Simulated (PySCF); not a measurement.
**C₂H₆NSi₂ (SMILES N#C[SiH2]C[SiH2]) (doublet): density, localisation and related maps**

Input

```
{"job": {"kind": "epr", "basis": "pcH-1"}, "charge": 0, "multiplicity": 2}
N      2.593941    -0.721179     1.335572
C      1.892958    -0.561060     0.443080
Si     0.739196    -0.292383    -0.999312
C     -0.652970     0.839337    -0.364001
Si    -1.621502     0.168064     1.131433
H      0.232603    -1.612058    -1.383764
H      1.545960     0.316319    -2.060609
H     -0.226314     1.808898    -0.100860
H     -1.341422     1.026052    -1.189809
H     -0.822297     0.096067     2.345410
H     -2.334729    -1.065387     0.816896
```

Command:

```sh
OMP_NUM_THREADS=1 python probes_run.py task.json out
```

Geometry: GFN2-xTB.

Computed with UKS B3LYP, pcH-1 on C H N Si, non-relativistic, mean-field spin-orbit, GIAO in PySCF 2.14.0, density-fitted response routines.

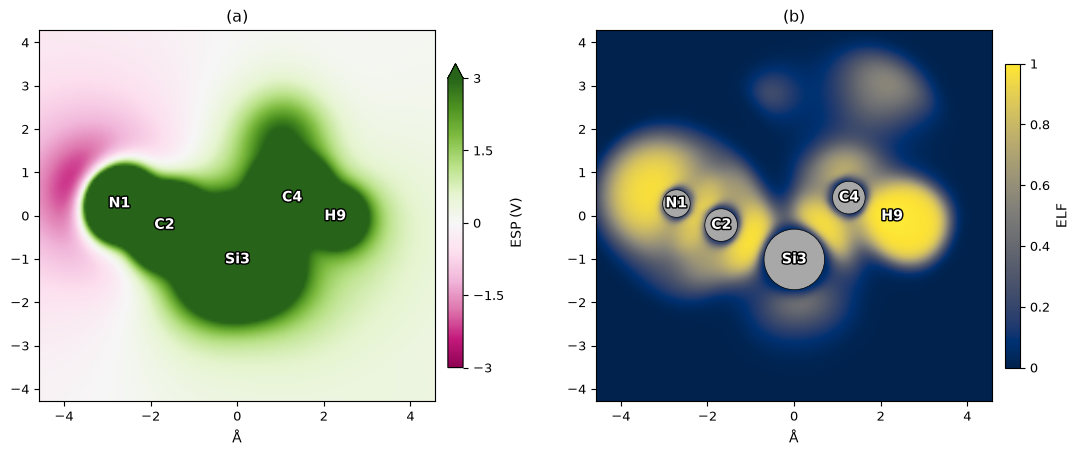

Figure 1. (a) electrostatic potential; (b) ELF on the plane of atoms Si3, C4 and H9. Grey discs cover the atomic cores in the ELF map.

Interpret the plot.

Atoms in the plane: N, C, Si and H. C–N (1.15 Å): the ELF peaks at about 0.85 between the atoms: a short, multiple covalent bond. C–Si (1.87 Å): the ELF peaks at about 1 between the atoms; localised, covalent bonding. C–H (1.09 Å): the ELF climbs to about 1 towards the hydrogen, as it does in any bond to H (an ordinary covalent bond to hydrogen). The ELF also peaks beside N1, away from the bonds: non-bonding electrons, paired or unpaired. In this plane, outside the dense part of the molecule, the potential is most negative (−2.2 V) near N1.

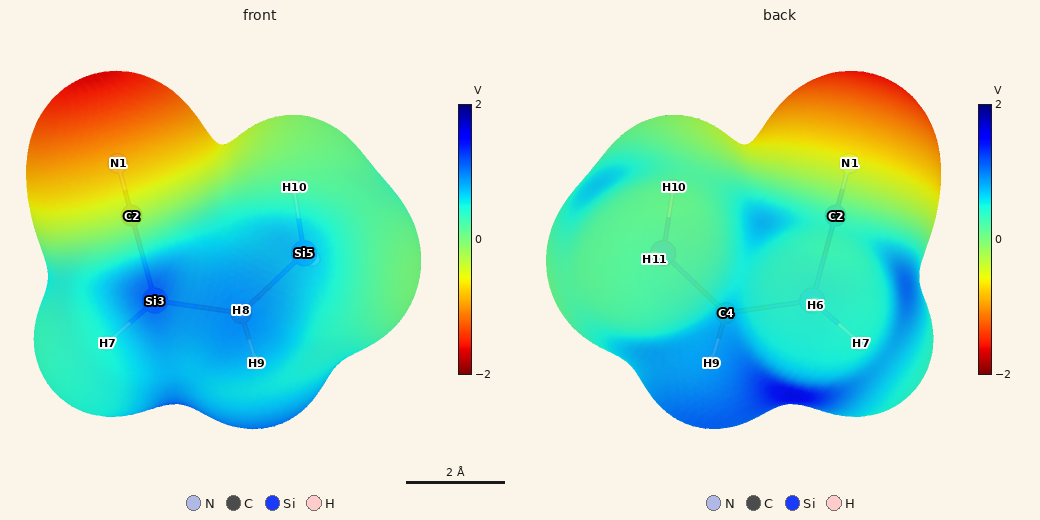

Figure 2. The electrostatic potential painted on the density surface at 0.001 e/bohr³, seen from the front and from behind; red is negative and blue positive.

Where is the surface potential most negative and most positive?

The most negative region (about −1.6 V, or −37 kcal/mol for a unit charge) lies over N1, the most positive (about +1.5 V, or +35 kcal/mol for a unit charge) over Si3. N1 is a likely acceptor of a hydrogen bond.

The PySCF run behind this (11 atoms in its input) needed 35 s of wall time on one thread of Arm Neoverse V2, with a peak memory of 0.7 GiB. The host was shared with other jobs.
